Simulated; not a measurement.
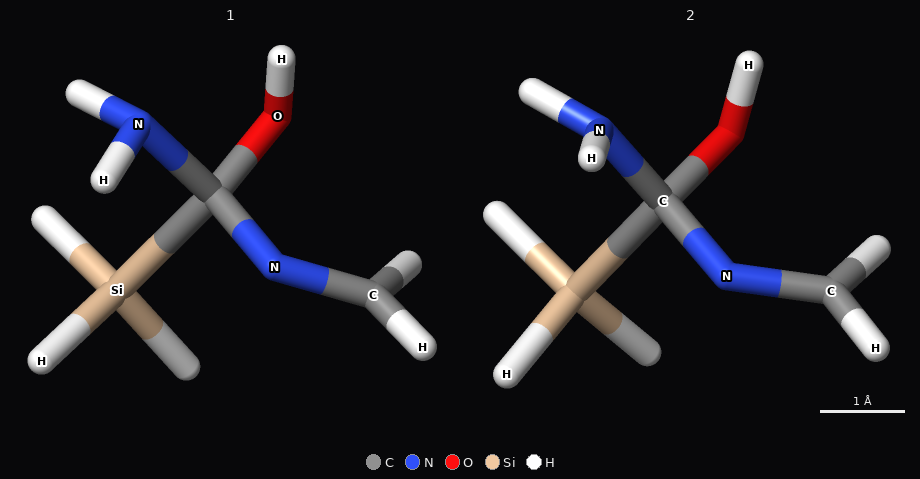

Two geometries of C2H8N2OSi, drawn at one scale. One is the start of a relaxation, the other its converged end. Style: stick. Shown at a tilt.

Theory: RKS B3LYP/6-31G. Set-up: no spin polarisation; force threshold 0.015 eV/Å; at most 40 steps.

### Which of the two is the end point?

Structure 2 is the relaxed one. The run was meant to prepare an end point of a later path (torsion) calculation, from a guessed geometry; whether the relaxed structure still is that end point isn't judged here. The atom that moves furthest after the best rigid fit is an H atom (0.51 Å). By element the largest moves are H 0.51 Å, O 0.29 Å, C 0.16 Å, N 0.15 Å, Si 0.11 Å. Some distances before and after: C–N 1.544 → 1.442 Å, C–O 1.393 → 1.462 Å, H–O 0.936 → 0.985 Å, C–H 1.138 → 1.092 Å. Among the angles between lasting bonds that change: O–C–Si 116.4° → 103.3°, C–N–H 104.3° → 117.4°, C–N–H 104.6° → 115.0°. The energy falls by 62.2 kJ/mol in 11 accepted moves (13 points after the start). Largest force component: 2.5 eV/Å at the start, 0.0055 eV/Å at the end. The line search rejected the trial steps at points 9, 12 of the run, counted from 0. The run took 79 s on 1 thread of Arm Neoverse V2, with other jobs on the host, peak memory 0.18 GiB.
